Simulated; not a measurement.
# Run report: Pa³⁺, atomic calculation

The protactinium ion Pa³⁺ in the configuration [Rn] 5f2 (5f5/2: 2). Computed at this level: Dirac Kohn-Sham, BLYP, spin-unpolarised, spherical densities, finite nucleus (the in-house radial solver).

**The input**
```
Z 91
configuration [Rn] 5f2
relativity Dirac
functional b88,lyp
spin unpolarised
j_filling energy
nucleus finite rms 5.6995 fm
c 137.035999084
```

Energies in input and log are in hartree, lengths in bohr (the nuclear radius in fm).

Hardware: 1 CPU thread, shared host.

**The program's output**
```
1s1/2   1   2.0000       -4140.18482577
2s1/2   1   2.0000        -770.73731888
2p1/2   1   2.0000        -743.71114335
2p3/2   1   4.0000        -610.46276596
3s1/2   1   2.0000        -194.39125497
3p1/2   1   2.0000        -181.94080571
3p3/2   1   4.0000        -151.33269211
3d3/2   1   4.0000        -131.25342692
3d5/2   1   6.0000        -125.00499842
4s1/2   1   2.0000         -49.73110662
4p1/2   1   2.0000         -44.10976193
4p3/2   1   4.0000         -36.17513528
4d3/2   1   4.0000         -27.12230790
4d5/2   1   6.0000         -25.65828627
4f5/2   1   6.0000         -13.77105557
4f7/2   1   8.0000         -13.39370814
5s1/2   1   2.0000         -11.56264011
5p1/2   1   2.0000          -9.39650192
5p3/2   1   4.0000          -7.54830305
5d3/2   1   4.0000          -4.36699327
5d5/2   1   6.0000          -4.09467884
5f5/2   1   2.0000          -0.88930624
5f7/2   1   0.0000          -0.86189461
6s1/2   1   2.0000          -2.46980799
6p1/2   1   2.0000          -1.84494450
6p3/2   1   4.0000          -1.53511883
Etot -27286.36603548838
Ekin 33181.58364502955
Encl -70129.10767307579
Eh 10130.740268604073
Exc -469.58227604620777
err 9.678594254163742e-09
it 15
```

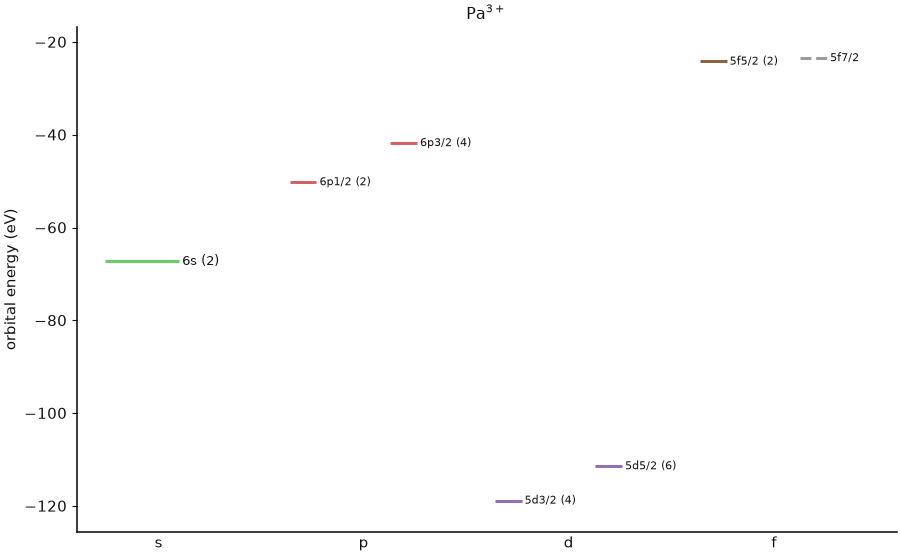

Figure 1. The outer levels are drawn (occupations in brackets, the lower j at the left of each column, empty levels dashed). The highest occupied level is 5f5/2 at −24.2 eV. From the top down the occupied levels run 5f5/2 (−24.2 eV), 6p3/2 (−41.8 eV), 6p1/2 (−50.2 eV), 6s (−67.2 eV), 5d5/2 (−111.4 eV), 5d3/2 (−118.8 eV). The lowest empty level drawn is 5f7/2 at −23.5 eV. Spin-orbit splittings: 5f 0.746 eV, 6p 8.43 eV, 5d 7.41 eV.

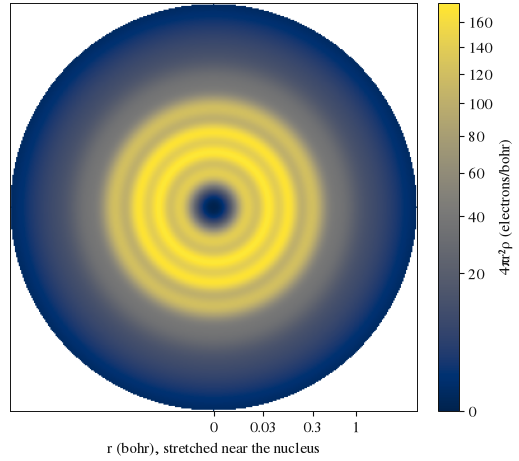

Figure 2. The radial density 4πr²ρ as a disc about the nucleus, with the radius drawn as r to the power 0.3. There are 4 maxima, at r = 0.00899, 0.0428, 0.119 and 0.297 bohr, parted by minima at 0.0183, 0.0755 and 0.212 bohr, inside which lie 2.1, 10.9 and 30.1 electrons. The configuration has 6 principal shells, so not every shell has a maximum of its own.

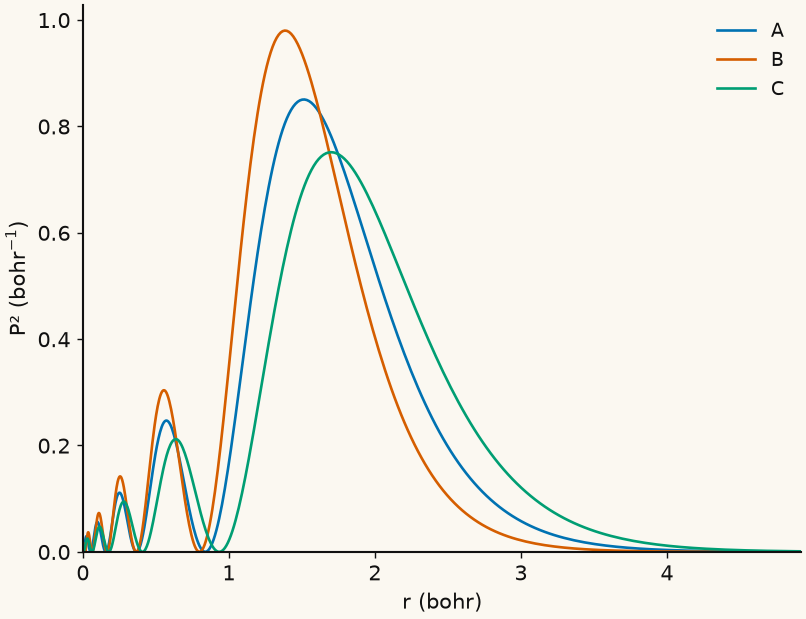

Figure 3. The radial probability densities P² (large components) of 6p3/2, 6p1/2 and 6s. A is 6p1/2; B is 6s; C is 6p3/2. 6s: outer maximum at 1.39 bohr, ⟨r⟩ = 1.51 bohr, 5 nodes, eigenvalue −67.2 eV; 6p1/2: outer maximum at 1.51 bohr, ⟨r⟩ = 1.68 bohr, 4 nodes, eigenvalue −50.2 eV; 6p3/2: outer maximum at 1.70 bohr, ⟨r⟩ = 1.89 bohr, 4 nodes, eigenvalue −41.8 eV. The innermost lobes are too small to be seen at this scale.

**Results in brief**

```tsv
quantity	value
outcome	converged
total energy	−27286.3660 hartree
kinetic energy	33181.5836 hartree
electron–nucleus energy	−70129.1077 hartree
Hartree energy	10130.7403 hartree
exchange–correlation energy	−469.582276 hartree
radius at density 0.001 e/bohr³	3.66 bohr
SCF iterations	15
```

Timing: the run behind this took 0.18 s of wall time on one thread (processor not recorded).
